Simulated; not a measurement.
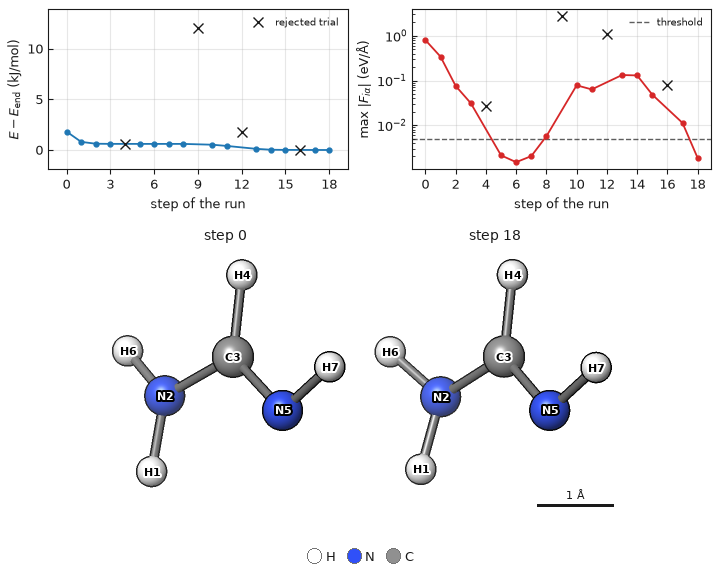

First and last geometry of a relaxation of CH4N2, with the history of the run. The picture is a ball-and-stick view, seen from a free direction.

The calculation used an electronic-structure code, RKS PBE0-D4/def2-TZVP.

Input
```yaml
crystal:
  periodic: [false, false, false]
  atoms:
    - {symbol: H, position_ang: [-0.227011, 0.459450, 0.983542]}
    - {symbol: N, position_ang: [0.771254, 0.653272, 0.896569]}
    - {symbol: C, position_ang: [1.420780, 0.232825, -0.204892]}
    - {symbol: H, position_ang: [2.487751, 0.485778, -0.207966]}
    - {symbol: N, position_ang: [0.843077, -0.400151, -1.153714]}
    - {symbol: H, position_ang: [1.263739, 1.144366, 1.615657]}
    - {symbol: H, position_ang: [1.504966, -0.624696, -1.886337]}
basis:
  gaussian: {orbitals: def2-TZVP}
hamiltonian: {xc: pbe0, dispersion: d4}
relax: {f_tol: 0.005, max_steps: 200}
```

> Read the history and describe the run.

It converged. The atom that moves furthest after the best rigid fit is N2 (0.13 Å). Largest moves by element: N 0.13 Å, H 0.12 Å, C 0.03 Å. Near-neighbour distances that change, for instance: N2–C3 1.346 → 1.361 Å, H1–N2 1.021 → 1.007 Å, C3–N5 1.279 → 1.269 Å. Bond angles that change, for instance: H1–N2–H6 120.9° → 117.0°, H1–N2–C3 118.8° → 116.6°. Over 14 accepted moves (18 points after the start) the energy falls by 1.82 kJ/mol. Largest force component: 0.8 eV/Å at the start, 0.0019 eV/Å at the end. The line search rejected the trial steps at points 4, 9, 12, 16 of the run, counted from 0. The forces were under the threshold at step 5 (counted from 0), but the run went on from there. The run took roughly 40 core-seconds on a shared host.
